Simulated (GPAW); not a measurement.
**VSi2P4 monolayer in an electric field**

Aim: the dipole that a field along the normal induces in VSi2P4 monolayer.

Method: GPAW, PAW setups; layer in a repeated cell with vacuum, relaxation of atoms and in-plane cell, in the first sound run; inputs show where later runs differ, in GPAW 26.7.0.

### 1. The starting structure

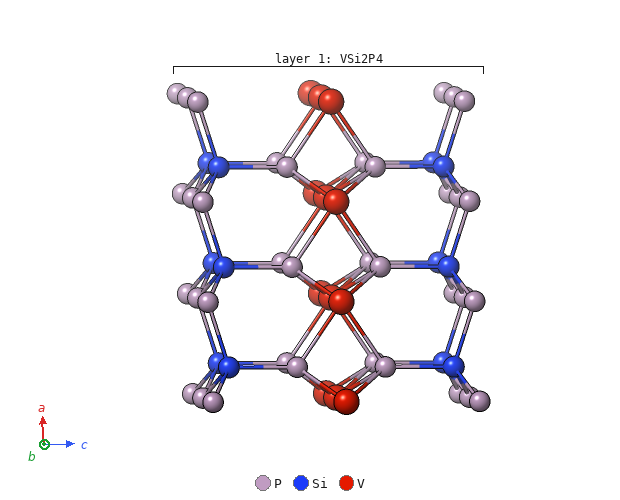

The starting structure, seen from the side, with the c axis across the page (phosphorus pink, silicon blue, vanadium red). 3×2×1 cells are drawn. Bonds to atoms that aren't drawn are left out. Some periodic images of atoms are drawn too.

The cell holds 7 atoms: 4 P, 2 Si and 1 V. Cell: a = 3.480 Å, b = 3.480 Å, c = 22.232 Å, α = 90.0°, β = 90.0°, γ = 120.0°. Vacuum lies along c.

As a file:

```cif
data_structure
_symmetry_space_group_name_H-M 'P 1'
_symmetry_Int_Tables_number 1
_cell_length_a 3.4800
_cell_length_b 3.4800
_cell_length_c 22.2318
_cell_angle_alpha 90.000
_cell_angle_beta 90.000
_cell_angle_gamma 120.000
_cell_volume 233.17
loop_
_atom_site_label
_atom_site_type_symbol
_atom_site_fract_x
_atom_site_fract_y
_atom_site_fract_z
_atom_site_occupancy
P1 P 0.00000 0.00000 0.31486 1
Si2 Si 0.33333 0.66667 0.34385 1
P3 P 0.33333 0.66667 0.43876 1
V4 V 0.00000 0.00000 0.50000 1
P5 P 0.33333 0.66667 0.56124 1
Si6 Si 0.33333 0.66667 0.65615 1
P7 P 0.00000 0.00000 0.68513 1
```

### 2. Relaxation

The atoms are relaxed first, since the surface dipole, and with it the work function, follows the positions of the outer layers.

File run.py:

```python
import json
import numpy as np
from ase import Atoms
from ase.filters import FrechetCellFilter
from ase.optimize import BFGS
from gpaw import GPAW, PW

slab = Atoms(
    ['P', 'Si', 'P', 'V', 'P', 'Si', 'P'],
    positions=[
        [0.00000, 0.00000, 7.00000],
        [-0.00000, 2.00918, 7.64444],
        [-0.00000, 2.00918, 9.75444],
        [0.00000, 0.00000, 11.11588],
        [-0.00000, 2.00918, 12.47733],
        [-0.00000, 2.00918, 14.58733],
        [0.00000, 0.00000, 15.23176]],
    cell=[[3.48, 0.0, 0.0], [-1.74, 3.01377, 0.0], [0.0, 0.0, 22.2318]],
    pbc=[True, True, True],
    magmoms=[0.0, 0.0, 0.0, 1.0, 0.0, 0.0, 0.0])

slab.calc = GPAW(mode=PW(600), xc='PBE', kpts={'size': (9, 9, 1), 'gamma': True},
                 occupations={'name': 'fermi-dirac', 'width': 0.05}, nbands='200%',
                 convergence={'density': 1e-05}, maxiter=200,
                 symmetry={'tolerance': 1e-3}, txt='slab.txt')
result = {}
# The in-plane cell is free; stress needs a cell that repeats along all three vectors
path = []
opt = BFGS(FrechetCellFilter(slab, mask=[1, 1, 0, 0, 0, 1]), maxstep=0.2)
opt.attach(lambda: path.append((slab.get_potential_energy(), slab.positions.tolist(), slab.get_forces().tolist())))
result['relaxed'] = bool(opt.run(fmax=0.02, steps=45))
result['path'] = path
result['cell'] = slab.cell.tolist()
print('in-plane lattice', slab.cell.cellpar().round(4)[[0, 1, 5]])
energy = slab.get_potential_energy()
fermi = slab.calc.get_fermi_level()
v = slab.calc.get_electrostatic_potential().mean((0, 1)) - fermi
n = slab.calc.get_pseudo_density().mean((0, 1))
L = slab.cell[2, 2]
z = np.arange(len(v)) * L / len(v)
low, high = slab.positions[:, 2].min(), slab.positions[:, 2].max()
below, above = np.interp([low - 4.8, high + 4.8], z, v)
slopes = [np.interp(x, z, np.gradient(v, z)) for x in (low - 4.8, high + 4.8)]
eps = np.array([[slab.calc.get_eigenvalues(k, s) for k in range(len(slab.calc.get_ibz_k_points()))]
                for s in range(slab.calc.get_number_of_spins())]) - fermi
top, bottom = eps[eps < 0].max(), eps[eps > 0].min()
dipole = slab.get_dipole_moment()[2]
print(f'energy {energy:.4f} eV, Fermi level {fermi:.4f} eV, dipole {dipole:.5f} e A')
print(f'potential 4.8 A off the faces, from the Fermi level: lower {below:.4f} eV, upper {above:.4f} eV')
print(f'slope of the potential there: lower {slopes[0]:.5f}, upper {slopes[1]:.5f} eV/A')
print(f'nearest levels on the mesh: {top:.4f} and {bottom:.4f} eV')
print('magnetic moment', round(slab.get_magnetic_moment(), 3))
result.update(energy=energy, fermi=fermi, dipole=dipole, below=below, above=above, slopes=slopes, edges=[top, bottom],
              z=z.tolist(), v=v.tolist(), n=n.tolist(), positions=slab.positions.tolist(),
              forces=slab.get_forces(apply_constraint=False).tolist(), moments=slab.get_magnetic_moments().tolist())
json.dump(result, open('result.json', 'w'))
```

Started as:

```console
OMP_NUM_THREADS=1 OPENBLAS_NUM_THREADS=1 python run.py
```

What it wrote:

```text
Step          Energy          fmax
BFGS:    0      -40.685445        3.697826
BFGS:    1      -41.259194        3.188210
BFGS:    2      -42.234893        0.818437
BFGS:    3      -42.275988        0.824737
BFGS:    4      -42.567253        0.357894
BFGS:    5      -42.593535        0.376344
BFGS:    6      -42.601148        0.364103
BFGS:    7      -42.610590        0.321640
BFGS:    8      -42.627470        0.245954
BFGS:    9      -42.642393        0.193356
BFGS:   10      -42.648623        0.079299
BFGS:   11      -42.649514        0.025652
BFGS:   12      -42.649577        0.009927
in-plane lattice [  3.4835   3.4835 120.    ]
energy -42.6453 eV, Fermi level 0.8702 eV, dipole -0.00061 e A
potential 4.8 A off the faces, from the Fermi level: lower 5.4262 eV, upper 5.4277 eV
slope of the potential there: lower -0.00052, upper -0.00041 eV/A
nearest levels on the mesh: -0.0295 and 0.0023 eV
magnetic moment 0.889
```

It took 23 min on 1 thread of INTEL XEON PLATINUM 8581C at 2.10GHz (Emerald Rapids), shared host; peak memory 0.63 GiB.

Numbers from this step:

```yaml
dipole_along_the_normal: -6.08e-4 e·Å
levels_nearest_the_fermi_level_on_the_mesh: -0.02948, 0.002349 eV from the Fermi level
site_moments: 0.001219, 0.008492, -0.03339, 0.7789, -0.03339, 0.008492, 0.001219 μB
sum_of_the_site_moments: 0.7315 μB
```

The electrostatic potential energy of an electron (without an applied field's), less the Fermi level, planar mean oscillates, so the rows of the table below give means over windows of 1.68 Å about each position, cut where the curve ends. Its maxima inside the range that stand out by 2 % of the span (Å: eV): 7.0: -10.8, 8.6: 1.85, 10.4: -5.37, 11.8: -5.37, 13.6: 1.85, 15.3: -10.8. Its minima: 6.5: -14.5, 7.4: -12.6, 9.8: -12.5, 11.1: -12.0, 12.4: -12.5, 14.8: -12.6, 15.7: -14.5.

Table of electrostatic potential energy of an electron (without an applied field's), less the Fermi level, planar mean by z; means over each step:

```csv
z (Å),"electrostatic potential energy of an electron (without an applied field's), less the Fermi level, planar mean (eV)"
0.84,5.43
2.52,5.42
4.20,5.27
5.88,-4.09
7.56,-8.41
9.24,-4.49
10.92,-8.29
12.60,-6.36
14.28,-5.38
15.96,-7.69
17.64,4.95
19.32,5.42
21.00,5.43
```

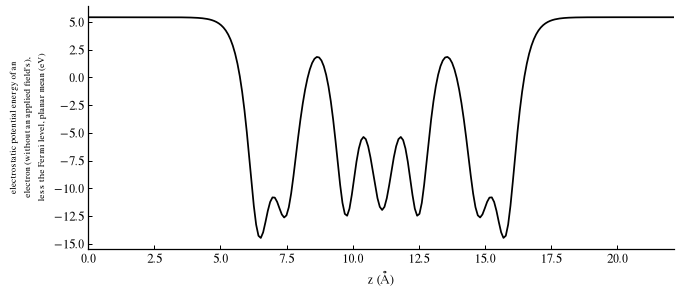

Electrostatic potential energy of an electron (without an applied field's), less the Fermi level, planar mean, plotted against z.

The pseudo valence density, planar mean oscillates, so the rows of the table below give means over windows of 2 Å about each position, cut where the curve ends. Its maxima inside the range that stand out by 2 % of the span (Å: e/Å³): 6.9: 0.424, 11.1: 1.46, 15.4: 0.424. Its minima: 8.5: 0.149, 13.8: 0.149.

Pseudo valence density, planar mean against z; means over each step:

```csv
z (Å),"pseudo valence density, planar mean (e/Å³)"
2,1.6e-5
4,0.00559
6,0.233
8,0.218
10,0.440
12,0.570
14,0.199
16,0.273
18,0.0108
20,3.2e-5
```

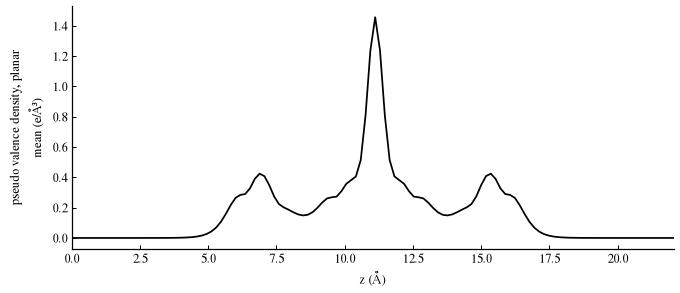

Pseudo valence density, planar mean, plotted against z.

Site moment by atom:

```csv
atom,site moment (μB)
P1,0.001
Si2,0.008
P3,-0.033
V4,0.779
P5,-0.033
Si6,0.008
P7,0.001
```

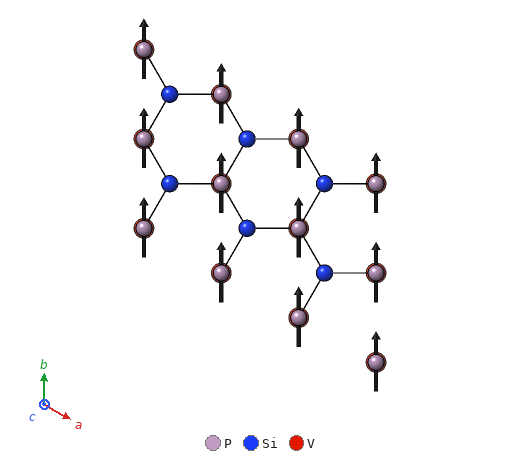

Site moment as arrows, the longest 0.779 μB. Up and down stand for the sign. Arrows give size and sign along the axis of quantisation, drawn up and down the page. Bonds to atoms that aren't drawn are left out. 3×2×1 cells are drawn. Some periodic images of atoms are drawn too.

The relaxation lowered the energy of the cell by 1.96 eV (energies extrapolated to zero smearing; the optimiser's log prints free energies). The largest force left on a free atom is 0.0099 eV/Å.

### 3. The slab's potential

With the geometry fixed, the planar mean of the potential gives the vacuum level on each side.

This step: GPAW, PAW setups; slab in vacuum (GPAW 26.7.0).

The cell differs from the one that the last finished run ended in (c 22.232 → 23.328 Å).

File run.py:

```python
import json
import numpy as np
from ase import Atoms
from gpaw import GPAW, PW

slab = Atoms(
    ['P', 'Si', 'P', 'V', 'P', 'Si', 'P'],
    positions=[
        [-0.00000, -0.00000, 7.00000],
        [0.00000, 2.01121, 8.03097],
        [0.00000, 2.01121, 10.29963],
        [-0.00000, 0.00000, 11.66375],
        [-0.00000, 2.01121, 13.02788],
        [0.00000, 2.01121, 15.29655],
        [-0.00000, -0.00000, 16.32750]],
    cell=[[3.48352, -0.0, 0.0], [-1.74176, 3.01682, 0.0], [0.0, 0.0, 23.3275]],
    pbc=[True, True, False],
    magmoms=[0.0, 0.0, 0.0, 1.0, 0.0, 0.0, 0.0])

slab.calc = GPAW(mode=PW(400), xc='PBE', kpts={'size': (9, 9, 1), 'gamma': True},
                 occupations={'name': 'fermi-dirac', 'width': 0.05}, nbands='200%',
                 convergence={'density': 1e-05}, maxiter=200,
                 poissonsolver={'dipolelayer': 'xy'},
                 symmetry={'tolerance': 1e-3}, txt='slab.txt')
result = {}
energy = slab.get_potential_energy()
fermi = slab.calc.get_fermi_level()
v = slab.calc.get_electrostatic_potential().mean((0, 1)) - fermi
n = slab.calc.get_pseudo_density().mean((0, 1))
L = slab.cell[2, 2]
z = np.arange(len(v)) * L / len(v)
low, high = slab.positions[:, 2].min(), slab.positions[:, 2].max()
below, above = np.interp([low - 4.8, high + 4.8], z, v)
slopes = [np.interp(x, z, np.gradient(v, z)) for x in (low - 4.8, high + 4.8)]
eps = np.array([[slab.calc.get_eigenvalues(k, s) for k in range(len(slab.calc.get_ibz_k_points()))]
                for s in range(slab.calc.get_number_of_spins())]) - fermi
top, bottom = eps[eps < 0].max(), eps[eps > 0].min()
dipole = slab.get_dipole_moment()[2]
print(f'energy {energy:.4f} eV, Fermi level {fermi:.4f} eV, dipole {dipole:.5f} e A')
print(f'potential 4.8 A off the faces, from the Fermi level: lower {below:.4f} eV, upper {above:.4f} eV')
print(f'slope of the potential there: lower {slopes[0]:.5f}, upper {slopes[1]:.5f} eV/A')
print(f'nearest levels on the mesh: {top:.4f} and {bottom:.4f} eV')
print('magnetic moment', round(slab.get_magnetic_moment(), 3))
result.update(energy=energy, fermi=fermi, dipole=dipole, below=below, above=above, slopes=slopes, edges=[top, bottom],
              z=z.tolist(), v=v.tolist(), n=n.tolist(), positions=slab.positions.tolist(),
              forces=slab.get_forces(apply_constraint=False).tolist(), moments=slab.get_magnetic_moments().tolist())
json.dump(result, open('result.json', 'w'))
```

What it wrote:

```text
energy -42.6227 eV, Fermi level 0.5746 eV, dipole 0.00013 e A
potential 4.8 A off the faces, from the Fermi level: lower 5.4283 eV, upper 5.4259 eV
slope of the potential there: lower -0.00005, upper 0.00005 eV/A
nearest levels on the mesh: -0.0290 and 0.0028 eV
magnetic moment 0.888
```

Run time: 1.8 min. Hardware: 1 thread; peak memory 0.31 GiB.

Numbers from this step:

```
dipole along the normal                    : 1.34e-4 e·Å
levels nearest the Fermi level on the mesh : -0.02895, 0.002822 eV from the Fermi level
upper work function                        : 5.426 eV
lower work function                        : 5.428 eV
site moments                               : 0.001226, 0.008484, -0.03334, 0.7773, -0.03334, 0.008484, 0.001226 μB
sum of the site moments                    : 0.7301 μB
```

The electrostatic potential energy of an electron (without an applied field's), less the Fermi level, planar mean oscillates, so the rows of the table below give means over windows of 2.5 Å about each position, cut where the curve ends. Its maxima inside the range that stand out by 2 % of the span (Å: eV): 7.6: -10.8, 9.2: 1.84, 11.0: -5.45, 12.3: -5.45, 14.1: 1.83, 15.8: -10.8. Its minima: 7.0: -14.4, 8.0: -12.6, 10.4: -12.4, 11.7: -12.0, 13.0: -12.4, 15.3: -12.6, 16.3: -14.5.

Table of electrostatic potential energy of an electron (without an applied field's), less the Fermi level, planar mean by z; means over each step:

```csv
z (Å),"electrostatic potential energy of an electron (without an applied field's), less the Fermi level, planar mean (eV)"
0.0,5.43
2.5,5.43
5.0,4.73
7.5,-9.24
10.0,-4.62
12.5,-8.33
15.0,-6.38
17.5,0.396
20.0,5.42
22.5,5.43
```

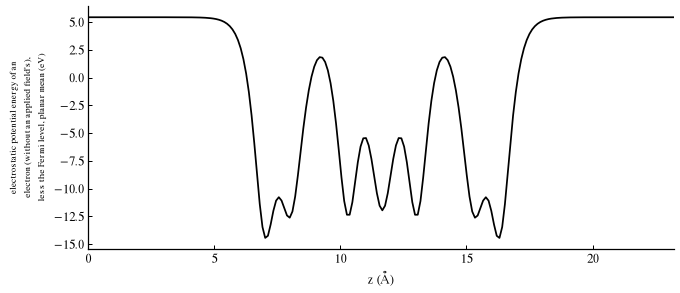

Electrostatic potential energy of an electron (without an applied field's), less the Fermi level, planar mean against z.

The pseudo valence density, planar mean oscillates, so the rows of the table below give means over windows of 2.5 Å about each position, cut where the curve ends. Its maxima inside the range that stand out by 2 % of the span (Å: e/Å³): 7.6: 0.417, 11.7: 1.46, 15.8: 0.417. Its minima: 9.1: 0.149, 14.3: 0.149.

Pseudo valence density, planar mean against z; means over each step:

```csv
z (Å),"pseudo valence density, planar mean (e/Å³)"
2.5,2.4e-5
5.0,0.0298
7.5,0.284
10.0,0.283
12.5,0.595
15.0,0.250
17.5,0.118
20.0,2.7e-4
22.5,0
```

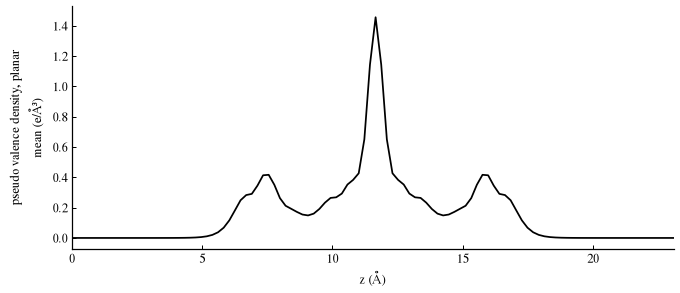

Pseudo valence density, planar mean against z.

The potential is flat to 4.9e-5 eV/Å where it is read, so the vacuum is wide enough.

### 4. In a field

A uniform field along the normal polarises the slab; the atoms stay fixed, so this is the electronic response alone.

run.py: that of step 3 with these lines changed.

```diff
@@ -4,2 +4,3 @@
 from gpaw import GPAW, PW
+from gpaw.external import ConstantElectricField
 
@@ -23,2 +24,3 @@
                  poissonsolver={'dipolelayer': 'xy'},
+                 external=ConstantElectricField(-0.2, [0, 0, 1]),
                  symmetry={'tolerance': 1e-3}, txt='slab.txt')
```

What it wrote:

```text
energy -42.6358 eV, Fermi level 0.5737 eV, dipole -0.13108 e A
potential 4.8 A off the faces, from the Fermi level: lower 4.3009 eV, upper 6.5579 eV
slope of the potential there: lower -0.00001, upper 0.00011 eV/A
nearest levels on the mesh: -0.0283 and 0.0034 eV
magnetic moment 0.887
```

Wall time 6.1 min (1 thread); peak memory 0.55 GiB.

This step gave:

```
dipole along the normal                                         : -0.1311 e·Å
levels nearest the Fermi level on the mesh                      : -0.02834, 0.003445 eV from the Fermi level
site moments                                                    : 0.001332, 0.008672, -0.03327, 0.7770, -0.03339, 0.008276, 0.001109 μB
sum of the site moments                                         : 0.7297 μB
potential below the slab, the applied field's own ramp left out : 4.301 eV from the Fermi level
potential above the slab, the applied field's own ramp left out : 6.558 eV from the Fermi level
```

The electrostatic potential energy of an electron (without an applied field's), less the Fermi level, planar mean oscillates, so the rows of the table below give means over windows of 1.73 Å about each position, cut where the curve ends. Its maxima inside the range that stand out by 2 % of the span (Å: eV): 7.6: -11.6, 9.2: 1.36, 11.0: -5.58, 12.3: -5.33, 14.1: 2.31, 15.8: -10.0, 21.9: 6.56. Its minima: 7.0: -15.3, 8.0: -13.3, 10.3: -12.6, 11.7: -12.0, 13.0: -12.1, 15.3: -11.9, 16.3: -13.6.

Electrostatic potential energy of an electron (without an applied field's), less the Fermi level, planar mean against z; means over each step:

```csv
z (Å),"electrostatic potential energy of an electron (without an applied field's), less the Fermi level, planar mean (eV)"
0.86,4.42
2.59,4.30
4.32,4.26
6.05,-1.06
7.78,-11.6
9.51,-3.37
11.24,-8.95
12.97,-6.74
14.70,-3.91
16.43,-7.29
18.16,6.00
19.89,6.55
21.62,6.56
```

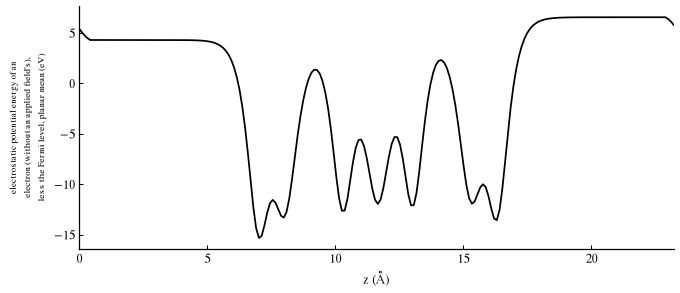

Electrostatic potential energy of an electron (without an applied field's), less the Fermi level, planar mean, plotted against z.

The dipole is now -0.131 e Å, against 1.3e-4 in the run without a field.

### 5. Field on

run.py: that of step 4 with these lines changed.

```diff
@@ -24,3 +24,3 @@
                  poissonsolver={'dipolelayer': 'xy'},
-                 external=ConstantElectricField(-0.2, [0, 0, 1]),
+                 external=ConstantElectricField(-0.1, [0, 0, 1]),
                  symmetry={'tolerance': 1e-3}, txt='slab.txt')
```

What it wrote:

```text
energy -42.6260 eV, Fermi level 0.5745 eV, dipole -0.06553 e A
potential 4.8 A off the faces, from the Fermi level: lower 4.8635 eV, upper 5.9917 eV
slope of the potential there: lower -0.00003, upper 0.00007 eV/A
nearest levels on the mesh: -0.0288 and 0.0030 eV
magnetic moment 0.888
```

Wall time 5.8 min (1 thread); peak memory 0.55 GiB.

Numbers from this step:

```
dipole along the normal                                         : -0.06553 e·Å
levels nearest the Fermi level on the mesh                      : -0.02876, 0.003007 eV from the Fermi level
site moments                                                    : 0.001278, 0.008576, -0.03330, 0.7772, -0.03337, 0.008381, 0.001168 μB
sum of the site moments                                         : 0.7300 μB
potential below the slab, the applied field's own ramp left out : 4.863 eV from the Fermi level
potential above the slab, the applied field's own ramp left out : 5.992 eV from the Fermi level
```

The electrostatic potential energy of an electron (without an applied field's), less the Fermi level, planar mean oscillates, so the rows of the table below give means over windows of 1 Å about each position, cut where the curve ends. Its maxima inside the range that stand out by 2 % of the span (Å: eV): 7.6: -11.2, 9.2: 1.60, 11.0: -5.51, 12.3: -5.39, 14.1: 2.07, 15.8: -10.4. Its minima: 7.0: -14.9, 8.0: -13.0, 10.3: -12.5, 11.7: -12.0, 13.0: -12.2, 15.3: -12.3, 16.3: -14.0.

The electrostatic potential energy of an electron (without an applied field's), less the Fermi level, planar mean by z; means over each step:

```csv
z (Å),"electrostatic potential energy of an electron (without an applied field's), less the Fermi level, planar mean (eV)"
0,5.08
1,4.86
2,4.86
3,4.86
4,4.85
5,4.68
6,1.61
7,-11.8
8,-11.0
9,-0.243
10,-7.26
11,-7.67
12,-8.63
13,-9.20
14,0.594
15,-7.43
16,-12.0
17,-1.41
18,5.49
19,5.96
20,5.99
21,5.99
22,5.99
23,5.92
```

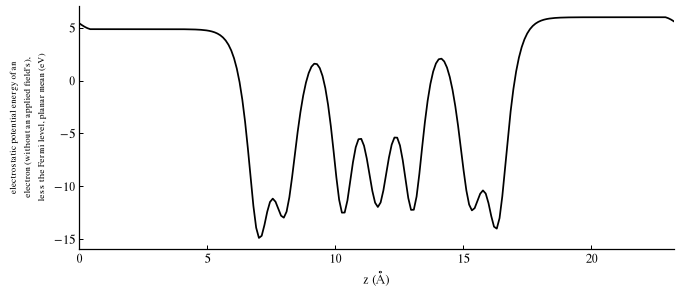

Electrostatic potential energy of an electron (without an applied field's), less the Fermi level, planar mean, plotted against z.

The dipole is now -0.0655 e Å, against 1.3e-4 in the run without a field.

### 6. Field on

run.py: that of step 5 with these lines changed.

```diff
@@ -24,3 +24,3 @@
                  poissonsolver={'dipolelayer': 'xy'},
-                 external=ConstantElectricField(-0.1, [0, 0, 1]),
+                 external=ConstantElectricField(-0.05, [0, 0, 1]),
                  symmetry={'tolerance': 1e-3}, txt='slab.txt')
```

What it wrote:

```text
energy -42.6235 eV, Fermi level 0.5745 eV, dipole -0.03276 e A
potential 4.8 A off the faces, from the Fermi level: lower 5.1452 eV, upper 5.7093 eV
slope of the potential there: lower -0.00004, upper 0.00006 eV/A
nearest levels on the mesh: -0.0288 and 0.0029 eV
magnetic moment 0.888
```

The job ended after 5.8 min (1 thread; peak memory 0.55 GiB).

(Part 1 of 2 ends here.)

[Logs are printed without paths, hosts, clocks, repeated set-up lines and the standing remarks that a program may print on its own settings, such as how far it seeks lower states.]

[Hosts, paths, dates, database ids (printed as entryN), source tags and the programs' standing remarks are cut or masked in the printed files.]
